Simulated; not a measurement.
Geometry relaxation of MgO₂ (part 1 of 2)

The run: geometry relaxation of MgO₂ (I4/mcm, 6 atoms in the cell). Method and program: DFT PBEsol, scalar-relativistic, plane waves, PAW, no spin polarisation.

The structure was built on a prototype by a generator; it need not be a known phase.

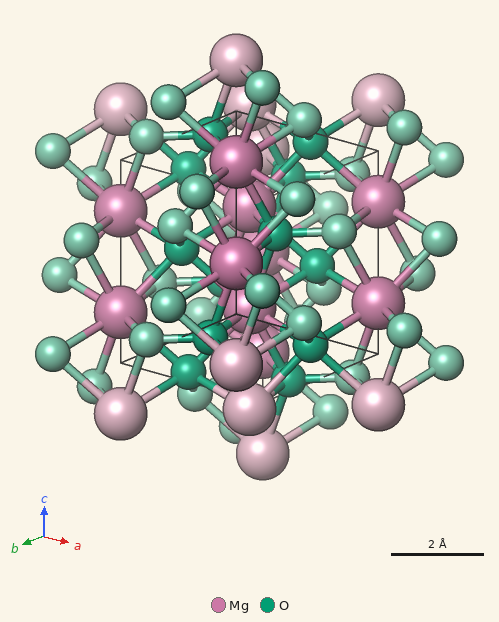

Fig. 1: The starting structure (ball-and-stick view of the cell 2 times as large as that of the calculation, set on its symmetry axes, seen at an oblique angle; neighbours outside the cell are drawn fainter). Near neighbours in the crystal (not all of them lie inside the picture): Mg has 8 O at 1.97 Å; O has 4 Mg at 1.97 Å and 1 O at 1.39 Å.

Summary

```json
{"quantity": "outcome", "value": "converged"}
{"quantity": "space group (tolerance 0.01 Å)", "value": "I4/mcm (140)"}
{"quantity": "electrons treated", "value": "44"}
{"quantity": "free energy", "value": "−6063.4076 eV"}
{"quantity": "Fermi energy", "value": "14.934 eV"}
{"quantity": "gap on the k-point mesh", "value": "3.86 eV"}
{"quantity": "pressure", "value": "96.00 GPa"}
{"quantity": "final volume", "value": "37.47 Å³"}
{"quantity": "largest force (length of the vector) at the end", "value": "under 0.001 eV/Å"}
{"quantity": "final cell", "value": "a = 3.675 Å, b = 3.675 Å, c = 3.675 Å, α = 114.29°, β = 114.29°, γ = 100.21°"}
{"quantity": "hardware", "value": "2 threads of Arm Neoverse V2, 24 GiB of memory available, shared host"}
{"quantity": "wall time", "value": "11 s (CPU time 20 s)"}
{"quantity": "peak memory", "value": "0.34 GiB"}
```

Remarks

The cell was relaxed to the target pressure of the input; what is minimised is then the enthalpy E + pV.

Input file
```yaml
crystal:
  lattice:
    - [-1.9945809628, 1.9945809628, 2.3550124194]
    - [1.9945809628, -1.9945809628, 2.3550124194]
    - [1.9945809628, 1.9945809628, -2.3550124194]
  atoms:
    - { symbol: Mg, position: [0.25, 0.25, 0.0] }
    - { symbol: Mg, position: [0.75, 0.75, 0.0] }
    - { symbol: O, position: [0.1234556359, 0.6234556359, 0.7469112718] }
    - { symbol: O, position: [0.6234556359, 0.8765443641, 0.5] }
    - { symbol: O, position: [0.8765443641, 0.3765443641, 0.2530887282] }
    - { symbol: O, position: [0.3765443641, 0.1234556359, 0.5] }
basis:
  ecutwfc: 420
kpoints:
  mp_grid: { grid: [8, 8, 8] }
hamiltonian:
  xc: pbesol
scf:
  occupations: { method: fixed }
output:
  forces: true
  stress: true
  eigenvalues: true
relax:
  adjacent_minimum: "off"
  f_tol: 0.002
  max_steps: 60
  cell: { stress_tol: 0.048, p_target: 96.0 }
```

Command:
```bash
dft run input.yaml --threads 2 --pin off --max-ram 5120MiB --backend cpu --events-out ev --progress --plain --runs-dir out
```

The program's output
```
Engine: dft, aarch64-unknown-linux-gnu
Pseudopotentials: kind: paw
Pseudopotential: Mg, paw, valence charge 10, recommended cutoff 420 eV (normal), Mg.paw
Pseudopotential: O, paw, valence charge 6, recommended cutoff 420 eV (normal), O.paw
Functional definition: PBEsol
  exchange = pbesol_x
  correlation = pbesol_c
Crystal: 6 atoms, lattice volume = 37.476 Å³
Basis set: ecut = 420 eV, 739 PW (Γ), exchange–correlation on 50×50×50 points (8 copies of the dense FFT grid, shifted against one another)
Bands: 28, of which v1, the nominal top of the filled ones, is band 22 counted from 1 (21 counted from 0)
Symmetry: 16 space group operations
Space group: I4/mcm (ITA 140), of the structure as read, at distance tolerance 3.3e-5 Å
k-points: 59 of 512
Non-local potential: Mg, projectors of the file, l = 0: 3, l = 1: 2, l = 2: 1
Non-local potential: O, projectors of the file, l = 0: 2, l = 1: 2, l = 2: 1
PAW form: soft (Blöchl's): semilocal exchange-correlation on the pseudo side does not see the compensation charge
PAW frozen core: Mg, regenerated for the run's functional, and the local potential with it (the file was generated under x = pbe(κ = 0.804, μ = 0.2195149727645171), c = pbe(β = 0.06672455060314922))
PAW frozen core: O, regenerated for the run's functional, and the local potential with it (the file was generated under x = pbe(κ = 0.804, μ = 0.2195149727645171), c = pbe(β = 0.06672455060314922))
PAW one-centre angular grid: Mg, 110 points (default); XC on 64 Gauss nodes
PAW one-centre angular grid: O, 110 points (default); XC on 64 Gauss nodes
Initial density: superposition of atomic densities (neutral atoms: chi_scale 0, normalization atom), corrected by the library's trained network
Initial wavefunctions: pseudopotential atomic-orbital guess
Functional: x = pbesol(κ = 0.804, μ = 0.12345679012345678), c = pbesol(β = 0.046)
SCF iter   1: F=—  HF=-6063.465679 eV  |F-HF|=—  |Δ(HF+E_count)|=         —  Δρ=2.53e-2  dr2=1.51e-1  ethr=1.77e-3  ⟨swp⟩=4.8  Hψ=6426  notcnv=0  defer=234
preconditioner: auto → none  [insulator: Δε(μ)=3.833 eV  Ē_g=19.269 eV  n_scr=14 (ndim 8)  ℏωp=32.1 eV  f_vac=0.000  ε∞_Penn≈3.8]
SCF iter   2: F=—  HF=-6063.415285 eV  |F-HF|=—  |Δ(HF+E_count)|=   5.04e-2  Δρ=4.92e-3  dr2=4.11e-3  ethr=3.44e-4  ⟨swp⟩=2.0  Hψ=2865  notcnv=0  defer=236
SCF iter   3: F=—  HF=-6063.414099 eV  |F-HF|=—  |Δ(HF+E_count)|=   1.19e-3  Δρ=2.14e-3  dr2=6.83e-4  ethr=9.33e-6  ⟨swp⟩=3.1  Hψ=2828  notcnv=0  defer=236
SCF iter   4: F=—  HF=-6063.414151 eV  |F-HF|=—  |Δ(HF+E_count)|=   5.17e-5  Δρ=4.55e-4  dr2=2.90e-5  ethr=1.55e-6  ⟨swp⟩=2.0  Hψ=2825  notcnv=0  defer=236
SCF iter   5: F=—  HF=-6063.414167 eV  |F-HF|=—  |Δ(HF+E_count)|=   1.63e-5  Δρ=4.80e-5  dr2=2.76e-7  ethr=6.60e-8  ⟨swp⟩=2.4  Hψ=2867  notcnv=0  defer=95
SCF iter   6: F=-6063.414167 eV  HF=-6063.414167 eV  |F-HF|=6.29e-10  |Δ(HF+E_count)|=   2.71e-7  Δρ=4.99e-6  dr2=3.66e-9  ethr=2.27e-10  ⟨swp⟩=8.7  Hψ=7715  notcnv=0
SCF 1 converged in 6 iterations: F = -6063.414167 eV  dr2 = 3.66e-9
  greatest PAW one-centre occupation: 1.001 electrons in one spin orbital (limit 2), on the Mg atom at site 1 (counted from 0), in its partial waves of l = 1
relax step   1: F+E_penalty+E_count = -6063.41416739 eV  Δ(F+E_penalty+E_count) = +0.000e0 eV  max|allowed force component| = 3.562e-2 eV/Å  Δτ_max = 0.0000 Å  P = +95.828 GPa  Ω = 37.476 Å³  (6 SCF iters, dr2 threshold 1.00e-7 eV, accepted)
Crystal: 6 atoms, lattice volume = 37.468 Å³
Initial density: handed on by an earlier stage of this run
Initial wavefunctions: those handed on with the density
iter 1 solved again at ethr=1.07e-8 eV; its pass at ethr=3.10e-3 eV (dr2=4.72e-6 eV) is discarded
SCF iter   1: F=—  HF=-6063.409534 eV  |F-HF|=—  |Δ(HF+E_count)|=         —  Δρ=2.81e-4  dr2=4.98e-6  ethr=1.07e-8  ⟨swp⟩=2.1  Hψ=6929  notcnv=0  defer=96
preconditioner: auto → none  [insulator: Δε(μ)=3.876 eV  Ē_g=19.358 eV  n_scr=14 (ndim 8)  ℏωp=32.1 eV  f_vac=0.000  ε∞_Penn≈3.7]
SCF iter   2: F=—  HF=-6063.409541 eV  |F-HF|=—  |Δ(HF+E_count)|=   7.61e-6  Δρ=1.18e-4  dr2=7.19e-7  ethr=1.07e-8  ⟨swp⟩=2.0  Hψ=2112  notcnv=0  defer=96
SCF iter   3: F=-6063.409541 eV  HF=-6063.409541 eV  |F-HF|=1.60e-8  |Δ(HF+E_count)|=   8.45e-8  Δρ=3.51e-5  dr2=7.95e-8  ethr=3.98e-10  ⟨swp⟩=7.1  Hψ=7284  notcnv=0
SCF 2 converged in 3 iterations: F = -6063.409541 eV  dr2 = 7.95e-8
relax step   2: F+E_penalty+E_count = -6063.40954145 eV  Δ(F+E_penalty+E_count) = +4.626e-3 eV  max|allowed force component| = 2.084e-2 eV/Å  Δτ_max = 0.0004 Å  P = +95.942 GPa  Ω = 37.468 Å³  energy of the carried Pulay correction = +6.587e-5 eV  (3 SCF iters, dr2 threshold 1.75e-7 eV, accepted)
Crystal: 6 atoms, lattice volume = 37.466 Å³
iter 1 solved again at ethr=2.65e-8 eV; its pass at ethr=3.10e-3 eV (dr2=1.16e-5 eV) is discarded
SCF iter   1: F=—  HF=-6063.408236 eV  |F-HF|=—  |Δ(HF+E_count)|=         —  Δρ=4.09e-4  dr2=1.18e-5  ethr=2.65e-8  ⟨swp⟩=1.0  Hψ=5654  notcnv=0  defer=91
preconditioner: auto → none  [insulator: Δε(μ)=3.862 eV  Ē_g=19.352 eV  n_scr=14 (ndim 8)  ℏωp=32.1 eV  f_vac=0.000  ε∞_Penn≈3.8]
SCF iter   2: F=—  HF=-6063.408242 eV  |F-HF|=—  |Δ(HF+E_count)|=   6.51e-6  Δρ=1.69e-4  dr2=1.51e-6  ethr=2.65e-8  ⟨swp⟩=2.0  Hψ=2196  notcnv=0  defer=91
SCF iter   3: F=—  HF=-6063.408242 eV  |F-HF|=—  |Δ(HF+E_count)|=   1.21e-7  Δρ=6.68e-5  dr2=2.11e-7  ethr=3.44e-9  ⟨swp⟩=2.4  Hψ=2160  notcnv=0  defer=91
SCF iter   4: F=-6063.408242 eV  HF=-6063.408242 eV  |F-HF|=5.58e-10  |Δ(HF+E_count)|=   4.83e-8  Δρ=3.92e-6  dr2=8.69e-10  ethr=6.17e-11  ⟨swp⟩=5.9  Hψ=7918  notcnv=0
SCF 3 converged in 4 iterations: F = -6063.408242 eV  dr2 = 8.69e-10
relax step   3: F+E_penalty+E_count = -6063.40824241 eV  Δ(F+E_penalty+E_count) = +1.299e-3 eV  max|allowed force component| = 4.010e-3 eV/Å  Δτ_max = 0.0005 Å  P = +95.940 GPa  Ω = 37.466 Å³  energy of the carried Pulay correction = +8.445e-5 eV  (4 SCF iters, dr2 threshold 2.72e-8 eV, accepted)
Crystal: 6 atoms, lattice volume = 37.461 Å³
iter 1 solved again at ethr=1.71e-9 eV; its pass at ethr=3.10e-3 eV (dr2=7.51e-7 eV) is discarded
SCF iter   1: F=—  HF=-6063.405527 eV  |F-HF|=—  |Δ(HF+E_count)|=         —  Δρ=6.30e-5  dr2=6.57e-7  ethr=1.71e-9  ⟨swp⟩=2.5  Hψ=6683  notcnv=0
preconditioner: auto → none  [insulator: Δε(μ)=3.865 eV  Ē_g=19.355 eV  n_scr=14 (ndim 8)  ℏωp=32.1 eV  f_vac=0.000  ε∞_Penn≈3.8]
SCF iter   2: F=—  HF=-6063.405535 eV  |F-HF|=—  |Δ(HF+E_count)|=   8.26e-6  Δρ=1.86e-5  dr2=4.30e-8  ethr=1.49e-9  ⟨swp⟩=2.0  Hψ=2349  notcnv=0
SCF iter   3: F=-6063.405535 eV  HF=-6063.405535 eV  |F-HF|=7.82e-11  |Δ(HF+E_count)|=   6.77e-9  Δρ=8.19e-6  dr2=5.01e-9  ethr=4.44e-11  ⟨swp⟩=6.0  Hψ=6923  notcnv=0
SCF 4 converged in 3 iterations: F = -6063.405535 eV  dr2 = 5.01e-9
relax step   4: F+E_penalty+E_count = -6063.40553489 eV  Δ(F+E_penalty+E_count) = +2.708e-3 eV  max|allowed force component| = 3.291e-4 eV/Å  Δτ_max = 0.0001 Å  P = +96.018 GPa  Ω = 37.461 Å³  energy of the carried Pulay correction = +1.224e-4 eV  (3 SCF iters, dr2 threshold 1.95e-8 eV, accepted)
Initial wavefunctions: pseudopotential atomic-orbital guess (no wavefunctions were taken with the density)
iter 1 solved again at ethr=3.46e-8 eV; its pass at ethr=3.10e-3 eV (dr2=1.52e-5 eV) is discarded
SCF iter   1: F=—  HF=-6063.405368 eV  |F-HF|=—  |Δ(HF+E_count)|=         —  Δρ=1.08e-5  dr2=6.61e-9  ethr=3.46e-8  ⟨swp⟩=3.1  Hψ=10808  notcnv=0  defer=236
preconditioner: auto → none  [insulator: Δε(μ)=3.865 eV  Ē_g=19.356 eV  n_scr=14 (ndim 8)  ℏωp=32.1 eV  f_vac=0.000  ε∞_Penn≈3.8]
SCF iter   2: F=—  HF=-6063.405378 eV  |F-HF|=—  |Δ(HF+E_count)|=   9.22e-6  Δρ=5.20e-6  dr2=1.53e-9  ethr=1.50e-11  ⟨swp⟩=2.4  Hψ=2924  notcnv=0  defer=233
SCF iter   3: F=-6063.405378 eV  HF=-6063.405378 eV  |F-HF|=2.27e-11  |Δ(HF+E_count)|=   1.47e-9  Δρ=4.16e-7  dr2=1.74e-11  ethr=1.00e-12  ⟨swp⟩=7.7  Hψ=9246  notcnv=0
SCF 5 converged in 3 iterations: F = -6063.405378 eV  dr2 = 1.74e-11
relax step   5: F+E_penalty+E_count = -6063.40537772 eV  Δ(F+E_penalty+E_count) = +1.572e-4 eV  max|allowed force component| = 3.821e-4 eV/Å  Δτ_max = 0.0000 Å  P = +96.013 GPa  Ω = 37.461 Å³  stress off target by 2.99e-1 GPa  SCF on the basis re-selected at this cell (its energy is not comparable with the rows above)  (3 SCF iters)
basis re-selected at this cell: Δ(F+E_penalty+E_count) = +1.572e-4 eV, ΔP = -0.005 GPa vs the last step (what re-selecting the basis moved, of the pressure what is left beyond the Pulay correction that the steps carried, after the strain that the cell walked since its last selection, with what the two solves' SCF thresholds leave and, on support functions, any second-order correction that the steps lacked; it is no measure of the basis error at this ecutwfc). This SCF's stress stands 2.99e-1 GPa from its target on what of the cell is left free (relax.cell.stress_tol is 4.80e-2 GPa) and its largest allowed force component is 3.82e-4 eV/Å (relax.f_tol is 2.00e-3 eV/Å): not within both, so this SCF does not close the relaxation
Crystal: 6 atoms, lattice volume = 37.462 Å³
iter 1 solved again at ethr=1.86e-9 eV; its pass at ethr=3.10e-3 eV (dr2=8.20e-7 eV) is discarded
SCF iter   1: F=—  HF=-6063.405875 eV  |F-HF|=—  |Δ(HF+E_count)|=         —  Δρ=1.18e-4  dr2=9.37e-7  ethr=1.86e-9  ⟨swp⟩=3.0  Hψ=7288  notcnv=0  defer=95
preconditioner: auto → none  [insulator: Δε(μ)=3.863 eV  Ē_g=19.354 eV  n_scr=14 (ndim 8)  ℏωp=32.1 eV  f_vac=0.000  ε∞_Penn≈3.8]
SCF iter   2: F=-6063.405883 eV  HF=-6063.405883 eV  |F-HF|=2.29e-8  |Δ(HF+E_count)|=   8.48e-6  Δρ=5.24e-5  dr2=1.52e-7  ethr=5.09e-10  ⟨swp⟩=5.9  Hψ=7511  notcnv=0
SCF 6 converged in 2 iterations: F = -6063.405883 eV  dr2 = 1.52e-7
relax step   6: F+E_penalty+E_count = -6063.40588327 eV  Δ(F+E_penalty+E_count) = -5.055e-4 eV  max|allowed force component| = 7.289e-4 eV/Å  Δτ_max = 0.0001 Å  P = +96.033 GPa  Ω = 37.462 Å³  energy of the carried Pulay correction = -4.633e-5 eV  (2 SCF iters, dr2 threshold 2.24e-7 eV, accepted)
Crystal: 6 atoms, lattice volume = 37.465 Å³
iter 1 solved again at ethr=4.22e-10 eV; its pass at ethr=3.10e-3 eV (dr2=1.85e-7 eV) is discarded
SCF iter   1: F=—  HF=-6063.407521 eV  |F-HF|=—  |Δ(HF+E_count)|=         —  Δρ=5.55e-5  dr2=2.02e-7  ethr=4.22e-10  ⟨swp⟩=2.0  Hψ=6923  notcnv=0
preconditioner: auto → none  [insulator: Δε(μ)=3.863 eV  Ē_g=19.353 eV  n_scr=14 (ndim 8)  ℏωp=32.1 eV  f_vac=0.000  ε∞_Penn≈3.8]
SCF iter   2: F=—  HF=-6063.407530 eV  |F-HF|=—  |Δ(HF+E_count)|=   8.58e-6  Δρ=2.71e-5  dr2=4.43e-8  ethr=4.22e-10  ⟨swp⟩=1.0  Hψ=1557  notcnv=0
SCF iter   3: F=-6063.407530 eV  HF=-6063.407530 eV  |F-HF|=8.20e-10  |Δ(HF+E_count)|=   1.40e-8  Δρ=2.36e-6  dr2=1.13e-9  ethr=2.31e-11  ⟨swp⟩=5.8  Hψ=6619  notcnv=0
SCF 7 converged in 3 iterations: F = -6063.407530 eV  dr2 = 1.13e-9
relax step   7: F+E_penalty+E_count = -6063.40752977 eV  Δ(F+E_penalty+E_count) = -1.647e-3 eV  max|allowed force component| = 4.141e-6 eV/Å  Δτ_max = 0.0000 Å  P = +96.001 GPa  Ω = 37.465 Å³  energy of the carried Pulay correction = -7.415e-5 eV  (3 SCF iters, dr2 threshold 1.02e-8 eV, accepted)
iter 1 solved again at ethr=3.47e-8 eV; its pass at ethr=3.10e-3 eV (dr2=1.53e-5 eV) is discarded
SCF iter   1: F=—  HF=-6063.407618 eV  |F-HF|=—  |Δ(HF+E_count)|=         —  Δρ=6.82e-5  dr2=3.92e-8  ethr=3.47e-8  ⟨swp⟩=3.1  Hψ=10809  notcnv=0  defer=236
SCF iter   2: F=—  HF=-6063.407632 eV  |F-HF|=—  |Δ(HF+E_count)|=   1.33e-5  Δρ=3.41e-5  dr2=9.42e-9  ethr=8.91e-11  ⟨swp⟩=2.1  Hψ=2840  notcnv=0  defer=233
SCF iter   3: F=—  HF=-6063.407632 eV  |F-HF|=—  |Δ(HF+E_count)|=   6.96e-7  Δρ=2.48e-6  dr2=8.36e-10  ethr=2.14e-11  ⟨swp⟩=2.7  Hψ=2262  notcnv=0  defer=233
SCF iter   4: F=-6063.407632 eV  HF=-6063.407632 eV  |F-HF|=2.73e-12  |Δ(HF+E_count)|=   1.47e-9  Δρ=1.66e-7  dr2=2.88e-12  ethr=1.00e-12  ⟨swp⟩=8.0  Hψ=8907  notcnv=0
SCF 8 converged in 4 iterations: F = -6063.407632 eV  dr2 = 2.88e-12
relax step   8: F+E_penalty+E_count = -6063.40763242 eV  Δ(F+E_penalty+E_count) = -1.027e-4 eV  max|allowed force component| = 1.907e-5 eV/Å  Δτ_max = 0.0000 Å  P = +96.004 GPa  Ω = 37.465 Å³  stress off target by 1.21e-2 GPa  SCF on the basis re-selected at this cell (its energy is not comparable with the rows above)  (4 SCF iters)
```
